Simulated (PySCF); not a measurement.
NMR shielding calculation, with input and output: C$_{2}$H$_{5}$N$_{3}$Si

The run: NMR shielding calculation of C$_{2}$H$_{5}$N$_{3}$Si, SMILES [SiH3]n1cnnc1. Method and program: GIAO OPBE/pcSseg-2 NMR shielding, non-relativistic, gas phase (PySCF 2.14.0).

The geometry comes from this level: PBE0-D3(BJ)/def2-SVP. Figures and captions count atoms from 1; the log counts them from 0 in places.

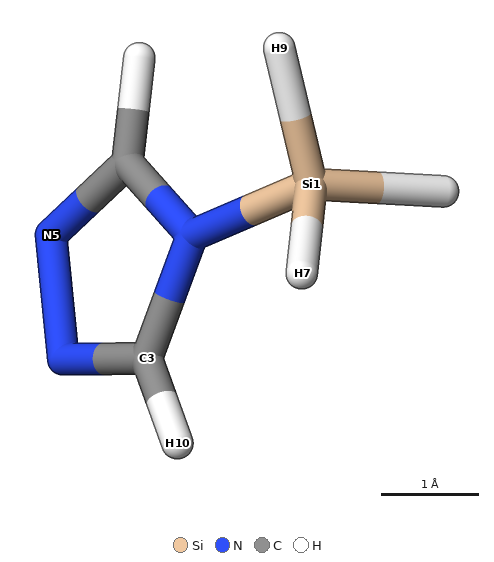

**Figure 1.** The structure as given in the input (stick view, seen at a tilt; atoms are numbered from 1 in the order of the input).

Input file:
```
{"job": {"kind": "nmr", "xc": "OPBE", "basis": "pcSseg-2", "pop": false}, "charge": 0, "multiplicity": 1}
Si    -1.612151     0.250037     0.167506
N      0.143818    -0.014354     0.008084
C      1.088726     0.810727    -0.553007
N      2.266445     0.256209    -0.541429
N      2.134010    -0.971703     0.032904
C      0.880599    -1.122584     0.350989
H     -1.810216     1.714772     0.327422
H     -2.316277    -0.244766    -1.046825
H     -2.050679    -0.504129     1.371367
H      0.861411     1.802535    -0.943215
H      0.452004    -2.000229     0.834516
```

The first line tells a small driver script what to run in PySCF; the rest is the geometry in Å.

Run on 1 CPU thread, shared host.

Command:
```bash
OMP_NUM_THREADS=1 python <driver script> task.json out
```

Log:
```
coarse grid: 10088 points
cycle   1  E = -532.8698838843  dE =  7.822e-01  |g| = 3.877e-01  |ddm| = 2.530e+00
cycle   2  E = -532.6949266019  dE =  1.750e-01  |g| = 9.128e-01  |ddm| = 1.351e+00
cycle   3  E = -532.9022152297  dE = -2.073e-01  |g| = 1.933e-01  |ddm| = 1.029e+00
cycle   4  E = -532.9087778251  dE = -6.563e-03  |g| = 8.156e-02  |ddm| = 1.479e-01
cycle   5  E = -532.9101399675  dE = -1.362e-03  |g| = 2.073e-02  |ddm| = 5.688e-02
cycle   6  E = -532.9102121698  dE = -7.220e-05  |g| = 8.318e-03  |ddm| = 1.403e-02
cycle   7  E = -532.9102280255  dE = -1.586e-05  |g| = 6.787e-04  |ddm| = 5.451e-03
cycle   8  E = -532.9102281258  dE = -1.004e-07  |g| = 1.651e-04  |ddm| = 9.355e-04
final grid: 94184 points
cycle   9  E = -532.9100398598  dE = -2.917e-04  |g| = 9.393e-03  |ddm| = 7.772e-02
cycle  10  E = -532.9100237803  dE =  1.608e-05  |g| = 1.093e-02  |ddm| = 1.636e-02
cycle  11  E = -532.9100491184  dE = -2.534e-05  |g| = 4.763e-03  |ddm| = 1.271e-02
cycle  12  E = -532.9100530026  dE = -3.884e-06  |g| = 2.511e-03  |ddm| = 4.279e-03
cycle  13  E = -532.9100544159  dE = -1.413e-06  |g| = 3.236e-04  |ddm| = 1.534e-03
cycle  14  E = -532.9100544318  dE = -1.592e-08  |g| = 1.608e-04  |ddm| = 2.368e-04
cycle  15  E = -532.9100544370  dE = -5.193e-09  |g| = 1.915e-05  |ddm| = 8.481e-05
cycle  16  E = -532.9100544370  dE = -4.661e-11  |g| = 1.397e-05  |ddm| = 2.321e-05
```

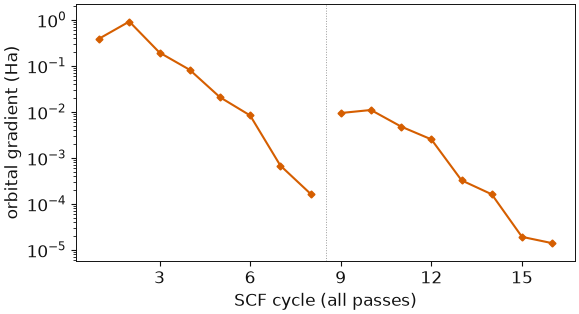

**Figure 2.** Convergence of the self-consistent field: orbital gradient against the SCF cycle. The dotted line marks the change from a coarse to the final integration grid. The first 8 cycles use a coarse grid, the final grid takes over at cycle 9, and the field converges after 16 cycles in all.

```
converged SCF energy = -532.9100544370

GIAO shielding tensors (ppm)
atom      isotropic    diamagn.    paramagn.     s11        s22        s33       span
  0 Si     405.493     879.914    -474.421    382.176    385.784    448.519     66.343
  1 N       91.753     326.806    -235.053     -6.529     92.535    189.252    195.781
  2 C       41.181     258.040    -216.859    -47.364     64.197    106.710    154.073
  3 N      -96.505     324.697    -421.202   -331.573   -121.803    163.860    495.433
  4 N      -96.810     324.654    -421.464   -332.285   -121.782    163.638    495.923
  5 C       41.222     258.047    -216.824    -47.391     64.246    106.811    154.202
  6 H       25.946      29.714      -3.768     22.335     25.190     30.312      7.978
  7 H       26.083      29.441      -3.358     23.517     23.711     31.021      7.505
  8 H       25.947      29.706      -3.759     22.343     25.182     30.315      7.973
  9 H       23.198      31.623      -8.425     20.625     22.592     26.376      5.750
 10 H       23.193      31.605      -8.412     20.627     22.579     26.372      5.745
```

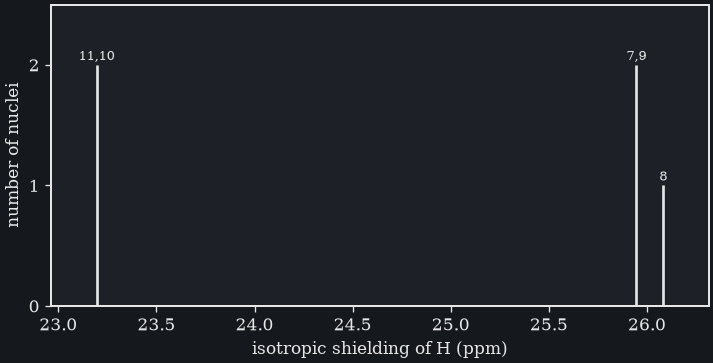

**Figure 3.** Isotropic shieldings of the hydrogen nuclei in this fixed geometry, labelled by atom number; shielding grows to the right, so chemical shift grows to the left. The least shielded is H11 (23.2 ppm), the most shielded H8 (26.1 ppm).

Key numbers:

| quantity | value |
| --- | --- |
| outcome | converged |
| total energy | −532.910054 hartree |
| HOMO | −5.89 eV |
| LUMO | −1.18 eV |
| dipole moment | 5.46 D |
| isotropic shielding, Si | 405.5 ppm |
| isotropic shielding, N | −96.8 to 91.8 ppm |
| isotropic shielding, C | 41.2 ppm |
| isotropic shielding, H | 23.2 to 26.1 ppm |
| wall time | 59 s |
| peak memory | 0.92 GiB |

Hardware used: one thread of Arm Neoverse V1. The machine was shared with other jobs.
